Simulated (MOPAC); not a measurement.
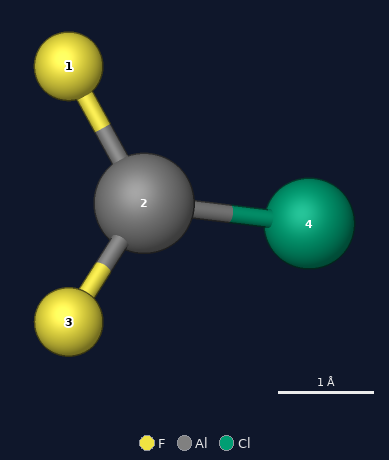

The structure as given in the input (ball-and-stick view, seen at a tilt; atoms are numbered from 1 in the order of the input). Sticks mark near contacts. Bond lengths as drawn: Al–Cl 1.95 Å and Al–F 1.65 Å.

Geometry relaxation of AlClF2 (charge +1)

- system: AlClF2, charge +1, multiplicity 2
- method: PM3, unrestricted (MOPAC 23.2.5)

The geometry was optimised with PM3.

## Input (job.mop)
```
pm3 disp cycles=300 charge=1 gnorm=0.05 uhf doublet aux(precision=6) t=10m threads=1
AlClF2 optimise

F      0.993428 1     0.710164 1     1.137157 1
Al     0.026054 1    -0.016674 1     0.018680 1
F      0.276798 1    -1.635942 1    -0.155711 1
Cl    -1.307472 1     0.958984 1    -1.013474 1
```

Command:
```bash
mopac job.mop
```

## What the program printed
```
MOPAC v23.2.5
PM3 CALCULATION RESULTS

 *  PM3        - The PM3 Hamiltonian to be used
 *  DOUBLET    - SPIN STATE DEFINED AS A DOUBLET
 *  UHF        - UNRESTRICTED HARTREE-FOCK CALCULATION
 *
 *
 *
 *                 CHARGE ON SYSTEM = +1
 *
 *
 *
 *  THREADS=1  - MULTI-THREADING NOT USED
 *  CYCLES=    - DO A MAXIMUM OF 300 STEPS
 *  GNORM      - EXIT WHEN GRADIENT NORM DROPS BELOW 0.050
 *  AUX        - OUTPUT AUXILIARY INFORMATION
 *  DISP       - PRINT DISPERSION AND HYDROGEN BOND ENERGIES
pm3 disp cycles=300 charge=1 gnorm=0.05 uhf doublet aux(precision=6) t=10m threads=1
 AlClF2 optimise

   ATOM   CHEMICAL          X               Y               Z
  NUMBER   SYMBOL      (ANGSTROMS)     (ANGSTROMS)     (ANGSTROMS)

     1       F          0.99342800  *   0.71016400  *   1.13715700  *
     2      Al          0.02605400  *  -0.01667400  *   0.01868000  *
     3       F          0.27679800  *  -1.63594200  *  -0.15571100  *
     4      Cl         -1.30747200  *   0.95898400  *  -1.01347400  *

          CARTESIAN COORDINATES

    NO.       ATOM           X           Y           Z

     1         F          0.9934      0.7102      1.1372
     2        Al          0.0261     -0.0167      0.0187
     3         F          0.2768     -1.6359     -0.1557
     4        Cl         -1.3075      0.9590     -1.0135

           Empirical Formula: F2 Al Cl  =     4 atoms

      MOLECULAR POINT GROUP   :   C2v

 DOUBLET STATE CALCULATION

          UHF CALCULATION, NO. OF ALPHA ELECTRONS =   12
                           NO. OF BETA  ELECTRONS =   11

          Geometry optimization using EF

          DIAGONAL MATRIX USED AS START HESSIAN
```

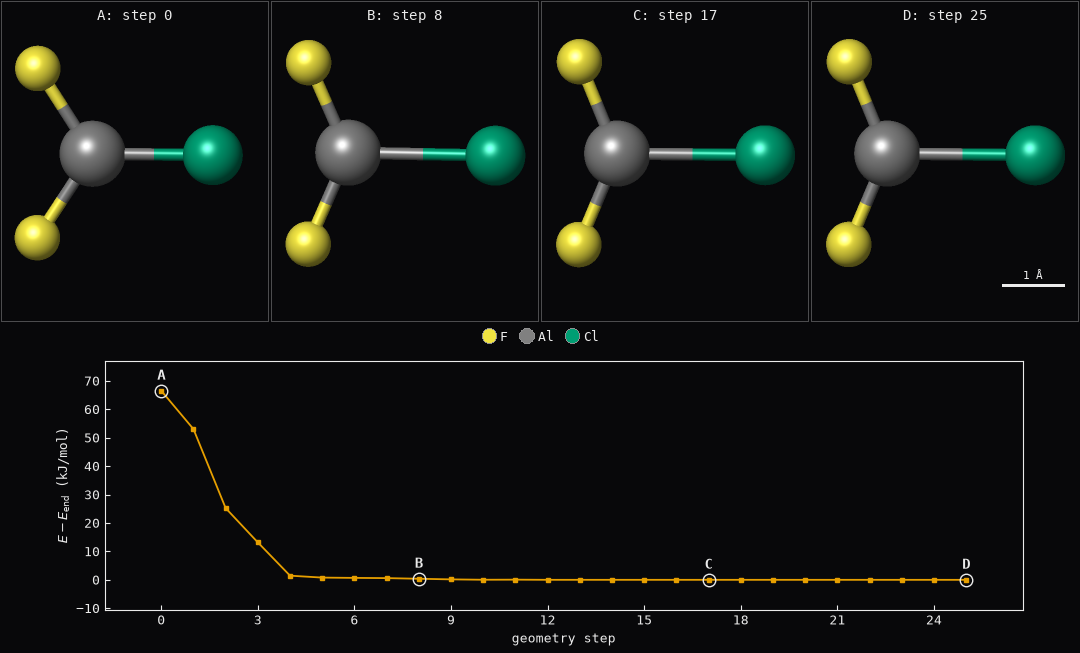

Frames of the relaxation (ball-and-stick view, seen at a tilt) above the curves, on which the letters mark them (steps are counted from 0).

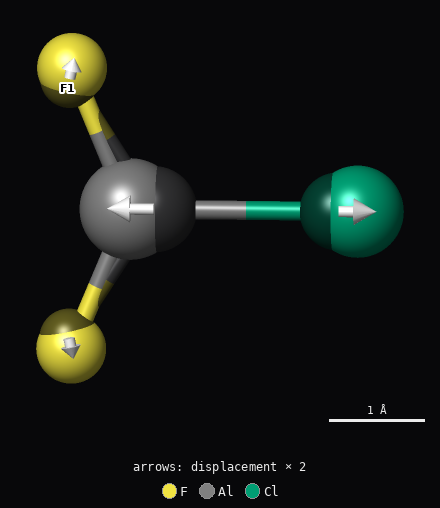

Start (faint) and end (solid) with the displacements as white arrows, magnified 2 times (ball-and-stick view, seen at a tilt). The two geometries are laid on each other by the best rigid fit. The atom that moves furthest after the best rigid fit is Al2 (0.25 Å). Largest moves by element: Al 0.25 Å, Cl 0.20 Å, F 0.11 Å. Distances before and after: Al2–Cl4 1.948 → 2.397 Å, Al2–F3 1.648 → 1.620 Å. Among the angles that change: F1–Al2–F3 114.6° → 135.1°, F1–Al2–Cl4 122.7° → 112.5°. The energy falls by 66.5 kJ/mol in 25 geometry steps. The largest force component goes from 2.4 to 0.0011 eV/Å. (Atoms are counted from 1 in the order of the input.)

```
 CYCLE:     1 TIME:   0.008 TIME LEFT: 10.00M  GRAD.:    99.542 HEAT:  28.64694
 CYCLE:     2 TIME:   0.000 TIME LEFT: 10.00M  GRAD.:   161.848 HEAT:  25.42221
 CYCLE:     3 TIME:   0.000 TIME LEFT: 10.00M  GRAD.:   178.431 HEAT:  18.77796
 CYCLE:     4 TIME:   0.008 TIME LEFT: 10.00M  GRAD.:    88.733 HEAT:  15.89361
 CYCLE:     5 TIME:   0.000 TIME LEFT: 10.00M  GRAD.:    22.709 HEAT:  13.09778
 CYCLE:     6 TIME:   0.000 TIME LEFT: 10.00M  GRAD.:     8.203 HEAT:  12.93614
 CYCLE:     7 TIME:   0.000 TIME LEFT: 10.00M  GRAD.:     3.015 HEAT:  12.91050
 CYCLE:     8 TIME:   0.000 TIME LEFT: 10.00M  GRAD.:     3.400 HEAT:  12.89286
 CYCLE:     9 TIME:   0.000 TIME LEFT: 10.00M  GRAD.:     6.870 HEAT:  12.83798
 CYCLE:    10 TIME:   0.000 TIME LEFT: 10.00M  GRAD.:     8.212 HEAT:  12.78664
 CYCLE:    11 TIME:   0.008 TIME LEFT: 10.00M  GRAD.:     3.994 HEAT:  12.75476
 CYCLE:    12 TIME:   0.000 TIME LEFT: 10.00M  GRAD.:     6.177 HEAT:  12.76274
 CYCLE:    13 TIME:   0.000 TIME LEFT: 10.00M  GRAD.:     0.341 HEAT:  12.74915
 CYCLE:    14 TIME:   0.000 TIME LEFT: 10.00M  GRAD.:     0.239 HEAT:  12.74879
 CYCLE:    15 TIME:   0.000 TIME LEFT: 10.00M  GRAD.:     0.161 HEAT:  12.74868
 CYCLE:    16 TIME:   0.000 TIME LEFT: 10.00M  GRAD.:     0.228 HEAT:  12.74861
 CYCLE:    17 TIME:   0.000 TIME LEFT: 10.00M  GRAD.:     0.360 HEAT:  12.74842
 CYCLE:    18 TIME:   0.008 TIME LEFT: 10.00M  GRAD.:     0.178 HEAT:  12.74840
 CYCLE:    19 TIME:   0.000 TIME LEFT: 10.00M  GRAD.:     0.126 HEAT:  12.74832
 CYCLE:    20 TIME:   0.000 TIME LEFT: 10.00M  GRAD.:     0.117 HEAT:  12.74837
 CYCLE:    21 TIME:   0.000 TIME LEFT: 10.00M  GRAD.:     0.067 HEAT:  12.74831
 CYCLE:    22 TIME:   0.000 TIME LEFT: 10.00M  GRAD.:     0.057 HEAT:  12.74829
 CYCLE:    23 TIME:   0.000 TIME LEFT: 10.00M  GRAD.:     0.061 HEAT:  12.74828
 CYCLE:    24 TIME:   0.000 TIME LEFT: 10.00M  GRAD.:     0.065 HEAT:  12.74826
 CYCLE:    25 TIME:   0.008 TIME LEFT: 10.00M  GRAD.:     0.069 HEAT:  12.74825
 CYCLE:    26 TIME:   0.000 TIME LEFT: 10.00M  GRAD.:     0.048 HEAT:  12.74825

     GRADIENT =  0.04824 IS LESS THAN CUTOFF =  0.05000

 -------------------------------------------------------------------------------
 pm3 disp cycles=300 charge=1 gnorm=0.05 uhf doublet aux(precision=6) t=10m threads=1
 AlClF2 optimise

     GEOMETRY OPTIMISED USING EIGENVECTOR FOLLOWING (EF).
     SCF FIELD WAS ACHIEVED

                              PM3 CALCULATION

          FINAL HEAT OF FORMATION =         12.74824 KCAL/MOL =      53.33866 KJ/MOL

          TOTAL ENERGY            =     -28661.57824 KCAL/MOL = ELECTRONIC ENERGY + CORE-CORE REPULSION
          ENERGY OF ATOMS         =      28674.32649 KCAL/MOL
                              SUM =         12.74824 KCAL/MOL
          DISPERSION ENERGY       =          0.00000 KCAL/MOL
                              SUM =         12.74824 KCAL/MOL = FINAL HEAT OF FORMATION

          TOTAL ENERGY            =      -1242.88367 EV
          ELECTRONIC ENERGY       =      -2207.51675 EV
          CORE-CORE REPULSION     =        964.63308 EV
          COSMO AREA              =        109.08 SQUARE ANGSTROMS
          COSMO VOLUME            =         95.47 CUBIC ANGSTROMS

          GRADIENT NORM           =          0.04824          =       0.02412 PER ATOM
          IONIZATION POTENTIAL    =         17.489235 EV
          ALPHA SOMO LUMO (EV)    =        -17.489 -7.568
          BETA  SOMO LUMO (EV)    =        -17.491-10.013
          NO. OF ALPHA ELECTRONS  =         12
          NO. OF BETA  ELECTRONS  =         11
          MOLECULAR WEIGHT        =        100.4313         POINT GROUP:  C2v

          MOLECULAR DIMENSIONS (Angstroms)

            Atom       Atom       Distance
           Cl     4    F     3     3.36729
            F     1   Cl     4     2.68158
           Cl     4   Al     2     0.00079

          SCF CALCULATIONS        =         29

          WALL-CLOCK TIME         =      0.039 SECONDS
          COMPUTATION TIME        =      0.044 SECONDS

   ATOM   CHEMICAL          X               Y               Z
  NUMBER   SYMBOL      (ANGSTROMS)     (ANGSTROMS)     (ANGSTROMS)

     1       F          1.00543838  *   0.81199615  *   1.18307069  *
     2      Al          0.19802392  *  -0.14421597  *   0.15457944  *
     3       F          0.23199442  *  -1.72187543  *  -0.21163896  *
     4      Cl         -1.43348974  *   1.05861094  *  -1.12469948  *

                             CARTESIAN COORDINATES

   1    F        1.005438375     0.811996146     1.183070691
   2   Al        0.198023917    -0.144215965     0.154579442
   3    F        0.231994420    -1.721875432    -0.211638958
   4   Cl       -1.433489737     1.058610940    -1.124699478

           Empirical Formula: F2 Al Cl  =     4 atoms

      MOLECULAR POINT GROUP   :   C2v

          ALPHA EIGENVALUES
 -61.90084 -26.99065 -25.50015 -21.81793 -21.62436 -21.44315 -20.82217 -20.56337
 -20.39474 -17.93038 -17.50613 -17.48923  -7.56788  -7.28214  -3.94946  -3.70464

           BETA EIGENVALUES
 -58.49929 -26.97030 -25.48728 -21.80608 -21.62294 -21.44025 -20.81833 -20.56204
 -20.39231 -17.91107 -17.49147 -10.01321  -7.56870  -7.23142  -3.94070  -3.66520

              NET ATOMIC CHARGES AND DIPOLE CONTRIBUTIONS

  ATOM NO.   TYPE          CHARGE      No. of ELECS.   s-Pop       p-Pop
    1          F          -0.226226        7.2262     1.61854     5.60768
    2         Al           1.087600        1.9124     0.56658     1.34582
    3          F          -0.226244        7.2262     1.61857     5.60767
    4         Cl           0.364870        6.6351     1.97793     4.65720
 DIPOLE           X         Y         Z       TOTAL
 POINT-CHG.    -1.772     1.309    -1.394     2.607
 HYBRID        -0.064     0.048    -0.052     0.095
 SUM           -1.835     1.356    -1.446     2.702

          ATOMIC ORBITAL ELECTRON POPULATIONS

     Atom    s        px        py        pz
    1  F   1.61854   1.86832   1.89113   1.84823
    2 Al   0.56658   0.38433   0.56055   0.40095
    3  F   1.61857   1.90568   1.80071   1.90128
    4 Cl   1.97793   1.77534   1.20448   1.67739

                    (SZ)    =    0.500000
                    (S**2)  =    0.750089

          ATOMIC ORBITAL SPIN POPULATIONS

    Atom   Total    s     px     py     pz
         Atomic
    1  F  0.0038  0.002  0.001  0.000  0.001
    2 Al  0.0001 -0.000  0.000  0.000  0.000
    3  F  0.0038  0.002 -0.000  0.002 -0.000
    4 Cl  0.9923  0.002  0.065  0.710  0.215

 *                    *
 * JOB ENDED NORMALLY *
 *                    *

 TOTAL JOB TIME:             0.04 SECONDS

 == MOPAC DONE ==
```

## Trajectory as extended XYZ (Å, eV, eV/Å), 23 of the 26 frames kept, from step=0 to step=25
```
4
Properties=species:S:1:pos:R:3:forces:R:3 step=0 energy=1.24225
F     0.9934    0.7102    1.1372   -0.5062  -0.0151  -0.4914
Al    0.0261   -0.0167    0.0187    2.4008  -1.7568   1.8586
F     0.2768   -1.6359   -0.1557   -0.3138   0.6156  -0.1437
Cl   -1.3075    0.9590   -1.0135   -1.5807   1.1563  -1.2235
4
Properties=species:S:1:pos:R:3:forces:R:3 step=1 energy=1.10241
F     0.9864    0.7113    1.0857    3.1504   3.0447   3.3318
Al    0.0793   -0.0853    0.1624   -2.2329  -1.4738  -1.8053
F     0.2780   -1.6088   -0.1926    0.1351  -2.3653  -0.6432
Cl   -1.3497    0.9981   -1.0742   -1.0526   0.7944  -0.8832
4
Properties=species:S:1:pos:R:3:forces:R:3 step=2 energy=0.81429
F     1.0432    0.7978    1.1436   -0.7853  -0.7558  -0.7289
Al    0.1086   -0.1908    0.2010    0.5169   5.3319   2.2374
F     0.2720   -1.6461   -0.2175    0.4716  -4.7232  -1.3524
Cl   -1.4124    1.0541   -1.1320   -0.2031   0.1471  -0.1562
4
Properties=species:S:1:pos:R:3:forces:R:3 step=3 energy=0.68921
F     1.0653    0.8218    1.1640   -0.4930  -0.4397  -0.4176
Al    0.1102   -0.1376    0.2429    0.7217  -2.2188  -0.5593
F     0.2773   -1.7516   -0.2582   -0.3288   2.7483   0.8637
Cl   -1.4339    1.0675   -1.1537    0.1002  -0.0899   0.1133
4
Properties=species:S:1:pos:R:3:forces:R:3 step=5 energy=0.56096
F     1.0472    0.8002    1.1494   -0.0786  -0.0214  -0.0187
Al    0.1206   -0.1588    0.2265    0.0649   0.2596   0.0079
F     0.2749   -1.6994   -0.2351   -0.0263  -0.1955  -0.0470
Cl   -1.4279    1.0636   -1.1457    0.0400  -0.0427   0.0578
4
Properties=species:S:1:pos:R:3:forces:R:3 step=6 energy=0.55985
F     1.0453    0.7995    1.1502   -0.0457   0.0136   0.0123
Al    0.1214   -0.1550    0.2223    0.0994   0.0268  -0.0209
F     0.2738   -1.7013   -0.2340   -0.0417  -0.0401  -0.0025
Cl   -1.4265    1.0621   -1.1434   -0.0120  -0.0004   0.0112
4
Properties=species:S:1:pos:R:3:forces:R:3 step=7 energy=0.55909
F     1.0428    0.8001    1.1522   -0.0329   0.0241   0.0225
Al    0.1253   -0.1532    0.2176    0.1059  -0.0587  -0.0343
F     0.2717   -1.7035   -0.2325   -0.0458   0.0227   0.0152
Cl   -1.4265    1.0617   -1.1418   -0.0272   0.0120  -0.0033
4
Properties=species:S:1:pos:R:3:forces:R:3 step=8 energy=0.55671
F     1.0328    0.8036    1.1604   -0.0137   0.0294   0.0280
Al    0.1429   -0.1492    0.1997    0.1043  -0.2078  -0.0495
F     0.2625   -1.7116   -0.2266   -0.0445   0.1511   0.0461
Cl   -1.4278    1.0615   -1.1365   -0.0462   0.0273  -0.0247
4
Properties=species:S:1:pos:R:3:forces:R:3 step=9 energy=0.55448
F     1.0183    0.8085    1.1717   -0.0223  -0.0014  -0.0026
Al    0.1691   -0.1457    0.1749    0.0977  -0.2456  -0.0221
F     0.2492   -1.7209   -0.2177   -0.0300   0.2195   0.0555
Cl   -1.4303    1.0617   -1.1296   -0.0454   0.0275  -0.0308
4
Properties=species:S:1:pos:R:3:forces:R:3 step=10 energy=0.55310
F     1.0007    0.8126    1.1829   -0.0221  -0.0256  -0.0281
Al    0.2003   -0.1440    0.1477    0.0436  -0.1011   0.0189
F     0.2338   -1.7273   -0.2069   -0.0066   0.1205   0.0235
Cl   -1.4333    1.0620   -1.1221   -0.0148   0.0061  -0.0143
4
Properties=species:S:1:pos:R:3:forces:R:3 step=11 energy=0.55344
F     1.0017    0.8101    1.1792    0.0668   0.0807   0.0861
Al    0.1979   -0.1467    0.1532   -0.0712   0.1072  -0.0441
F     0.2354   -1.7211   -0.2079    0.0009  -0.1813  -0.0442
Cl   -1.4331    1.0616   -1.1234    0.0035  -0.0066   0.0023
4
Properties=species:S:1:pos:R:3:forces:R:3 step=13 energy=0.55284
F     1.0028    0.8120    1.1810    0.0034   0.0044   0.0038
Al    0.1973   -0.1457    0.1526   -0.0004  -0.0051  -0.0005
F     0.2352   -1.7245   -0.2087   -0.0029   0.0036  -0.0023
Cl   -1.4333    1.0618   -1.1235   -0.0001  -0.0030  -0.0010
4
Properties=species:S:1:pos:R:3:forces:R:3 step=14 energy=0.55283
F     1.0036    0.8122    1.1807   -0.0003   0.0003  -0.0002
Al    0.1964   -0.1460    0.1538    0.0016   0.0029   0.0018
F     0.2355   -1.7242   -0.2095   -0.0029   0.0007  -0.0024
Cl   -1.4332    1.0617   -1.1239    0.0016  -0.0040   0.0008
4
Properties=species:S:1:pos:R:3:forces:R:3 step=15 energy=0.55283
F     1.0039    0.8124    1.1807   -0.0017  -0.0013  -0.0016
Al    0.1961   -0.1460    0.1544    0.0026   0.0064   0.0029
F     0.2353   -1.7239   -0.2100   -0.0027  -0.0011  -0.0024
Cl   -1.4331    1.0614   -1.1240    0.0018  -0.0039   0.0010
4
Properties=species:S:1:pos:R:3:forces:R:3 step=16 energy=0.55282
F     1.0044    0.8131    1.1810   -0.0032  -0.0043  -0.0037
Al    0.1964   -0.1460    0.1554    0.0036   0.0114   0.0046
F     0.2340   -1.7233   -0.2114   -0.0017  -0.0043  -0.0020
Cl   -1.4328    1.0603   -1.1241    0.0014  -0.0028   0.0011
4
Properties=species:S:1:pos:R:3:forces:R:3 step=17 energy=0.55282
F     1.0049    0.8143    1.1818   -0.0009  -0.0038  -0.0010
Al    0.1975   -0.1456    0.1565    0.0008   0.0061  -0.0002
F     0.2316   -1.7223   -0.2135    0.0005  -0.0018   0.0011
Cl   -1.4323    1.0585   -1.1241   -0.0004  -0.0004   0.0000
4
Properties=species:S:1:pos:R:3:forces:R:3 step=18 energy=0.55282
F     1.0044    0.8138    1.1817    0.0000  -0.0024   0.0000
Al    0.1976   -0.1455    0.1555    0.0007   0.0044   0.0000
F     0.2321   -1.7227   -0.2125    0.0003  -0.0012   0.0008
Cl   -1.4325    1.0591   -1.1239   -0.0010  -0.0007  -0.0008
4
Properties=species:S:1:pos:R:3:forces:R:3 step=19 energy=0.55282
F     1.0035    0.8130    1.1819    0.0018   0.0007   0.0018
Al    0.1982   -0.1453    0.1537    0.0006  -0.0023   0.0001
F     0.2329   -1.7234   -0.2108   -0.0007   0.0024   0.0000
Cl   -1.4329    1.0599   -1.1236   -0.0017  -0.0008  -0.0019
4
Properties=species:S:1:pos:R:3:forces:R:3 step=20 energy=0.55282
F     1.0039    0.8134    1.1820    0.0015  -0.0003   0.0012
Al    0.1982   -0.1453    0.1544   -0.0001  -0.0004   0.0000
F     0.2323   -1.7230   -0.2116   -0.0001   0.0010   0.0002
Cl   -1.4327    1.0594   -1.1238   -0.0013  -0.0004  -0.0013
4
Properties=species:S:1:pos:R:3:forces:R:3 step=22 energy=0.55282
F     1.0047    0.8134    1.1819    0.0007  -0.0007   0.0011
Al    0.1975   -0.1453    0.1555    0.0003   0.0005  -0.0013
F     0.2322   -1.7226   -0.2124    0.0000   0.0006   0.0009
Cl   -1.4326    1.0590   -1.1241   -0.0010  -0.0004  -0.0007
4
Properties=species:S:1:pos:R:3:forces:R:3 step=23 energy=0.55282
F     1.0048    0.8130    1.1820    0.0009   0.0002   0.0014
Al    0.1974   -0.1451    0.1553    0.0007  -0.0007  -0.0009
F     0.2325   -1.7225   -0.2120   -0.0003   0.0006   0.0005
Cl   -1.4329    1.0591   -1.1242   -0.0013  -0.0001  -0.0010
4
Properties=species:S:1:pos:R:3:forces:R:3 step=24 energy=0.55282
F     1.0052    0.8123    1.1825    0.0007   0.0009   0.0013
Al    0.1975   -0.1446    0.1549    0.0010  -0.0015  -0.0006
F     0.2324   -1.7222   -0.2117   -0.0007   0.0006   0.0001
Cl   -1.4332    1.0590   -1.1245   -0.0010   0.0000  -0.0007
4
Properties=species:S:1:pos:R:3:forces:R:3 step=25 energy=0.55282
F     1.0054    0.8120    1.1831    0.0001   0.0008   0.0006
Al    0.1980   -0.1442    0.1546    0.0011  -0.0011  -0.0002
F     0.2320   -1.7219   -0.2116   -0.0007   0.0003  -0.0001
Cl   -1.4335    1.0586   -1.1247   -0.0004   0.0000  -0.0003
```

## Summary

- outcome: converged
- total energy: −45.675132 hartree
- dispersion energy: 0.000000 hartree
- heat of formation: 12.75 kcal/mol
- basis functions: 16
- largest force: 0.002 eV/Å
- ⟨S²⟩: 0.750
- hardware: 1 thread of Arm Neoverse N1, 98 GiB of memory available, shared host
- peak memory: 0.083 GiB

## Remarks

MOPAC's energies along a path are heats of formation.
